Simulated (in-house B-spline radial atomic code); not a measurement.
System: the U⁵³⁺ ion, configuration [Ne] 3s2 3p5 3d10 4s2 4p6 4d4 (3p1/2: 1, 3p3/2: 4, 4d3/2: 1.6, 4d5/2: 2.4). Theory: Dirac-Hartree-Fock, average of configuration, Fermi nucleus, basis-set limit (computed with an in-house B-spline radial code).

```
Z = 92
electrons = 39.0
configuration = 1s2 2s2 2p6 3s2 3p-1 3p+4 3d10 4s2 4p6 4d4
hamiltonian = dirac
method = hf
spin_polarised = False
nucleus = fermi
rms_radius = 5.8571
mass_number = 238
atomic_mass = 238.050786936
speed_of_light = 137.035999084
```

Wanted: the large and small radial components of the 3p1/2 spinor.

The spinor has κ = 1: the large component has l = 1 and 1 radial node (r = 0.0570 bohr), the small one has l = 0. The small component carries 1.1 % of the norm; ⟨r⟩ = 0.136 bohr and the eigenvalue is −8050 eV.

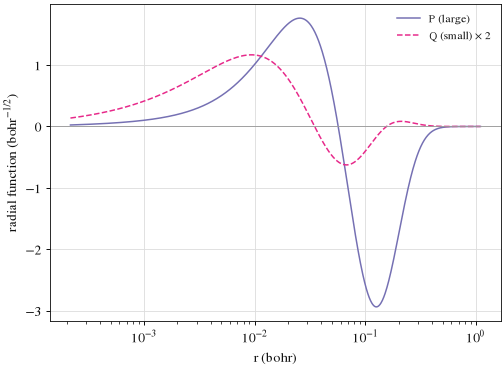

Cost: the run behind this took 0.53 s (wall time) on one thread (processor not recorded).
